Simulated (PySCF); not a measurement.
NMR shielding calculation, with input and output: C$_{2}$H$_{4}$BP

C$_{2}$H$_{4}$BP, SMILES C#CBP, computed with GIAO PBE0/pcSseg-1 NMR shielding, non-relativistic, gas phase (PySCF 2.14.0).

The geometry comes from this level: GFN2-xTB, MD frame at 425 fs, 400 K. It belongs to a series of runs on one base structure; here: MD frame at 425 fs, 400 K. Figures and captions count atoms from 1; the log counts them from 0 in places.

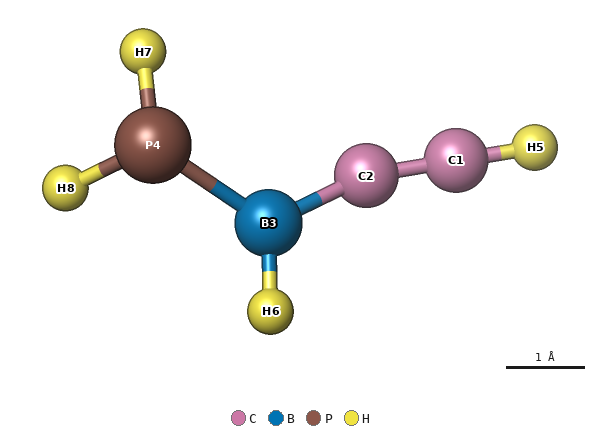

Figure 1. The structure (ball-and-stick view, seen at an oblique angle; atoms are numbered from 1 in the order of the input). Bond lengths as drawn: B–C 1.51 Å, B–H 1.16 Å, B–P 1.86 Å, C–C 1.19 Å, C–H 1.04 Å and H–P 1.34 to 1.39 Å.

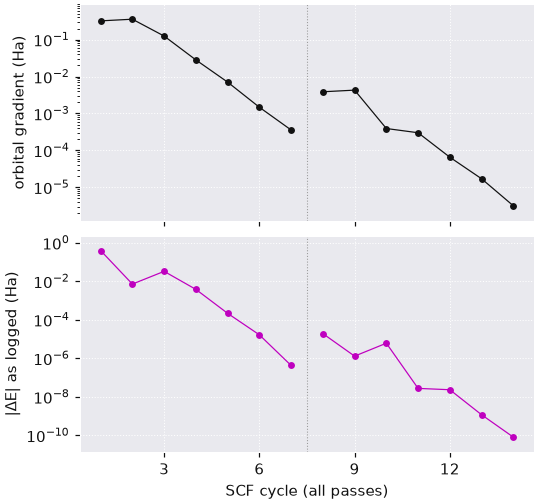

Figure 2. Convergence of the self-consistent field: orbital gradient and size of the energy change against the SCF cycle. The dotted line marks the change from a coarse to the final integration grid. The first 7 cycles use a coarse grid, the final grid takes over at cycle 8, and the field converges after 14 cycles in all.

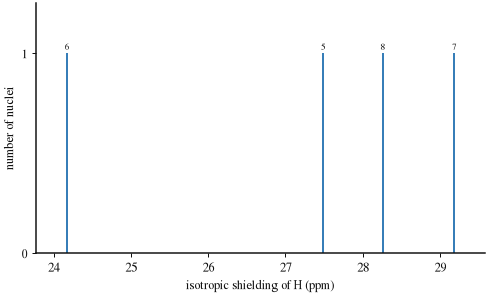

Figure 3. Isotropic shieldings of the hydrogen nuclei in this fixed geometry, labelled by atom number; shielding grows to the right, so chemical shift grows to the left. The least shielded is H6 (24.2 ppm), the most shielded H7 (29.2 ppm).

These pictures come from the run below.

### Input file
```
{"job": {"kind": "nmr", "xc": "PBE0", "basis": "pcSseg-1", "pop": false}, "charge": 0, "multiplicity": 1}
C      1.651800    -1.576400    -1.054200
C      0.806000    -0.763600    -0.866300
B     -0.287500     0.244000    -1.144600
P     -1.798100     0.419300    -0.081000
H      2.379800    -2.292700    -1.232500
H     -0.197400     0.859900    -2.119600
H     -1.696200    -0.029200     1.180500
H     -1.942100     1.752900     0.271800
```

The first line tells a small driver script what to run in PySCF; the rest is the geometry in Å.

Command:
```bash
OMP_NUM_THREADS=1 python <driver script> task.json out
```

### Log
```
coarse grid: 7368 points
cycle   1  E = -444.3825983657  dE =  3.911e-01  |g| = 3.220e-01  |ddm| = 2.605e+00
cycle   2  E = -444.3754904895  dE =  7.108e-03  |g| = 3.572e-01  |ddm| = 8.542e-01
cycle   3  E = -444.4080568910  dE = -3.257e-02  |g| = 1.249e-01  |ddm| = 4.520e-01
cycle   4  E = -444.4118290723  dE = -3.772e-03  |g| = 2.821e-02  |ddm| = 9.884e-02
cycle   5  E = -444.4120444260  dE = -2.154e-04  |g| = 7.068e-03  |ddm| = 3.736e-02
cycle   6  E = -444.4120608757  dE = -1.645e-05  |g| = 1.474e-03  |ddm| = 1.075e-02
cycle   7  E = -444.4120612982  dE = -4.225e-07  |g| = 3.570e-04  |ddm| = 1.941e-03
final grid: 67040 points
cycle   8  E = -444.4359474810  dE = -1.905e-05  |g| = 3.865e-03  |ddm| = 2.038e-02
cycle   9  E = -444.4359461919  dE =  1.289e-06  |g| = 4.284e-03  |ddm| = 1.062e-02
cycle  10  E = -444.4359522334  dE = -6.042e-06  |g| = 3.910e-04  |ddm| = 6.095e-03
cycle  11  E = -444.4359522606  dE = -2.722e-08  |g| = 3.004e-04  |ddm| = 6.703e-04
cycle  12  E = -444.4359522838  dE = -2.318e-08  |g| = 6.532e-05  |ddm| = 2.368e-04
cycle  13  E = -444.4359522849  dE = -1.164e-09  |g| = 1.703e-05  |ddm| = 8.035e-05
cycle  14  E = -444.4359522850  dE = -8.015e-11  |g| = 3.159e-06  |ddm| = 2.177e-05
converged SCF energy = -444.4359522850

GIAO shielding tensors (ppm)
atom      isotropic    diamagn.    paramagn.     s11        s22        s33       span
  0 C       51.618     259.450    -207.832      6.900     17.112    130.842    123.942
  1 C       89.390     256.858    -167.468    -15.709     -8.070    291.950    307.660
  2 B       33.771     192.104    -158.333    -58.209     20.564    138.959    197.167
  3 P      478.710     967.706    -488.996    374.842    489.614    571.674    196.832
  4 H       27.486      33.507      -6.021     25.389     25.850     31.220      5.832
  5 H       24.173      28.300      -4.127     19.073     25.806     27.640      8.567
  6 H       29.181      32.011      -2.829     24.812     26.431     36.302     11.490
  7 H       28.259      29.217      -0.958     24.262     25.577     34.938     10.676
```

### Summary

- outcome: converged
- total energy: −444.435952 hartree
- HOMO: −7.11 eV
- LUMO: −2.19 eV
- dipole moment: 0.89 D
- isotropic shielding, C: 51.6 to 89.4 ppm
- isotropic shielding, B: 33.8 ppm
- isotropic shielding, P: 478.7 ppm
- isotropic shielding, H: 24.2 to 29.2 ppm
- hardware: 1 CPU thread, shared host
- wall time: 10 s
- peak memory: 0.42 GiB

Hardware used: one thread of Intel Xeon at 2.5 GHz. The machine was shared with other jobs.
